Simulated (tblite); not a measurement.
# C4H7N3OSi: the cost of one run

Programs: tblite 0.8.0 and PySCF 2.14.0, with density-fitted response routines of our own. Each step states its level of theory. These are calculated values for one molecule in the gas phase, unless marked as measured. Atoms count from 0, in the outputs and in this text.

## (1) The starting structure

16 atoms, charge 0, multiplicity 1; geometry from: force field or distance geometry start.

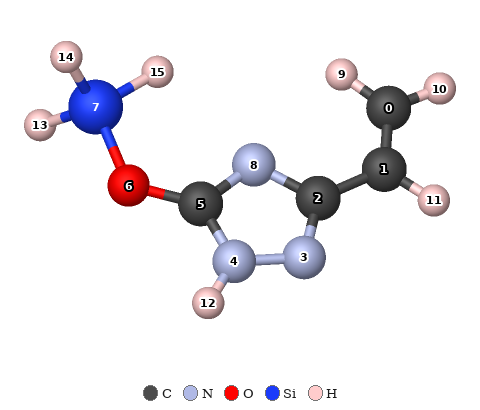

As it starts; carbon dark grey, nitrogen light blue, oxygen red, silicon blue, hydrogen pink, atoms numbered.

## (2) Optimising the geometry with GFN2-xTB

The job: settings as JSON, then the geometry in Å.

```
{"job": {"kind": "relax", "xc": "GFN2-xTB", "basis": "xTB"}, "charge": 0, "multiplicity": 1}
C      2.751800     1.051200     0.144900
C      2.515200    -0.216900    -0.143000
C      1.194900    -0.806400    -0.216800
N      0.782200    -2.027500    -0.492000
N     -0.547400    -2.096200    -0.445900
C     -1.033200    -0.873300    -0.166100
O     -2.343400    -0.461800    -0.032700
Si    -2.768700     1.185000     0.358500
N      0.067300    -0.081100    -0.019600
H      1.947500     1.770400     0.337100
H      3.764300     1.444800     0.198700
H      3.369600    -0.894500    -0.309800
H     -1.142300    -2.957700    -0.618000
H     -3.631400     1.758700    -0.708000
H     -3.428900     1.283600     1.661900
H     -1.505200     1.930700     0.439300
```

Command:

```bash
> OMP_NUM_THREADS=1 python probes_run.py task.json out
```

The driver reads the jobs from task.json and runs them one after another.

**Question.** How long does this first job take on 1 thread of Arm Neoverse N1, shared host, and how much memory does it need?

About 1.8 s, with a peak of 0.18 GiB.
